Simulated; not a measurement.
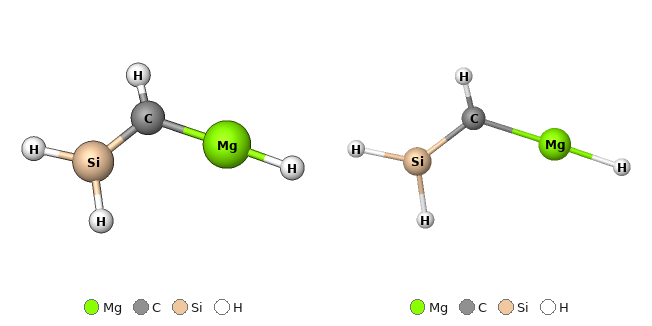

Both panels show the same species.

The geometry was computed by an optimisation with PBE0-D4/def2-TZVP. No frequency run is at hand to confirm it as a minimum.

Question: What is the molecular formula?

Answer: CH4MgSi, 7 atoms: 1 carbon, 4 hydrogen, 1 magnesium and 1 silicon.

Question: Which point group does it belong to?

Answer: Cs.

Question: Count the bonded pairs by element.

Answer: 2 Si–H, 1 C–Mg, 1 C–Si, 1 Mg–H, 1 C–H. Sticks follow a distance rule.

Question: How many sets of symmetry-equivalent atoms are there?

Answer: 7: 1 Mg, 1 C, 1 Si, 1 H, 1 H, 1 H, 1 H.

The parts below concern this one geometry. Atoms keep their numbers from picture to picture.

**Electronic properties**

No frequency run is at hand to confirm it as a minimum. Level of theory: RKS PBE0-D4/def2-TZVPP.

Question: What is the dispersion correction?

Answer: −11.3 kJ/mol.

Question: Give the HOMO energy (Kohn–Sham orbital) at this level.

Answer: −6.48 eV.

Question: Give the HOMO–LUMO gap at this level.

Answer: 5.22 eV.

**Dipole moment**

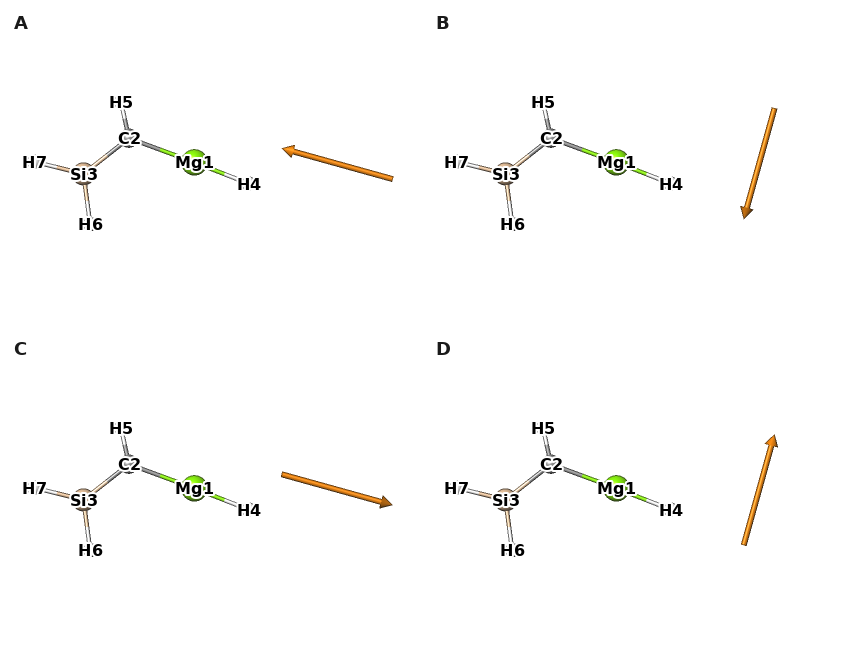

The same molecule four times, each with an arrow. No frequency run is at hand to confirm it as a minimum. Level of theory: RKS PBE0-D4/def2-TZVP.

Question: Which arrow points along the dipole moment, from the negative to the positive end?

Answer: A. The dipole moment is 0.88 D; it points from the side of H4 to the side of H7 (the outermost atoms at the two ends).

**Charges**

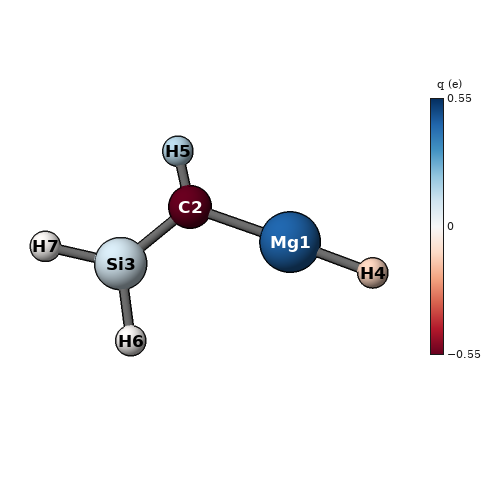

Atoms are coloured by their Mulliken charges. No frequency run is at hand to confirm it as a minimum. Properties computed with RKS PBE0-D4/def2-TZVP.

List the Mulliken charges.

```json
{"atom": "Mg1", "value (e)": "0.44"}
{"atom": "C2", "value (e)": "−0.55"}
{"atom": "Si3", "value (e)": "0.10"}
{"atom": "H4", "value (e)": "−0.12"}
{"atom": "H5", "value (e)": "0.15"}
{"atom": "H6", "value (e)": "−0.01"}
{"atom": "H7", "value (e)": "−0.01"}
```

Mulliken values depend strongly on the basis set and can even reverse the polarity of a bond.

Wall time of the runs with 7 atoms in the input: PBE0-D4/def2-TZVPP, 1.1 s; PBE0-D4/def2-TZVP, 8.5 s. They ran on 2 threads of Intel Xeon 6975P-C. Launch command: `dft run in.yaml --threads 2 --pin off --events-out ev --progress --plain --max-ram 4352MiB`. This isn't a like-for-like benchmark. The hosts were shared, so the times are rough. The program was a development build.
